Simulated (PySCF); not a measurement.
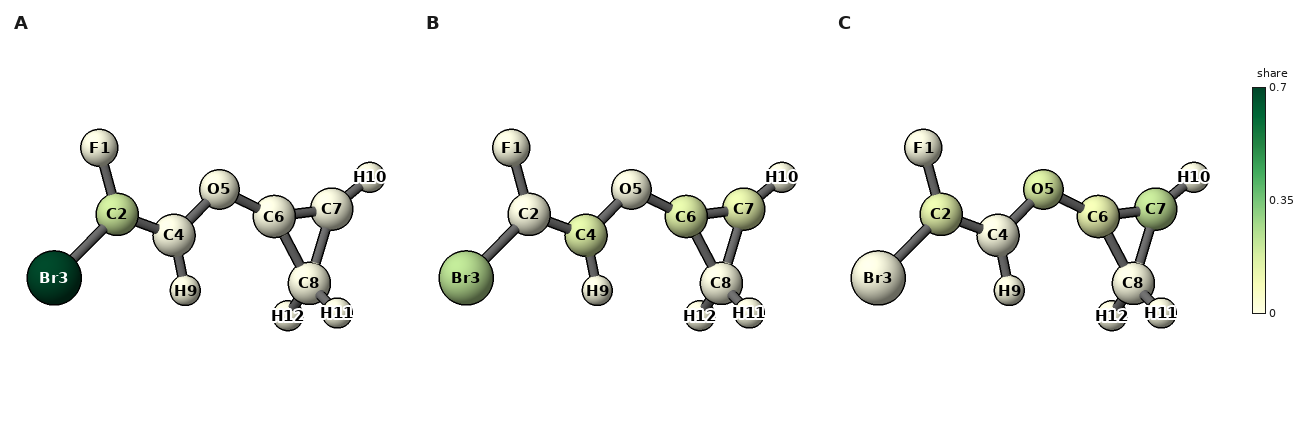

Each panel colours the atoms by their Löwdin share in one orbital (up to four of the largest shares; other atoms are shown as zero). Computed geometry: GFN2-xTB optimisation. No frequency run is at hand to confirm it as a minimum. Computed with CAM-B3LYP/def2-SVPD (PySCF 2.14.0).

### The panels show the HOMO−1, HOMO, LUMO, in some order. Which is which?

A: LUMO, 0.46 eV; Br3 0.69, C2 0.20
B: HOMO−1, −9.26 eV; Br3 0.23, C4 0.15, C6 0.14, C7 0.12
C: HOMO, −7.88 eV; C7 0.21, O5 0.16, C2 0.13, C6 0.11

The geometry is semi-empirical. Around Br such bond lengths and angles can be off by a tenth of an ångström or more and by several degrees, and values that hang on the shape move with them.

Timing: the TDDFT CAM-B3LYP/def2-SVPD run behind this (12 atoms in its input) needed 1.7 min on one thread of Arm Neoverse N1, with a peak memory of 0.98 GiB. The host was shared with other jobs.
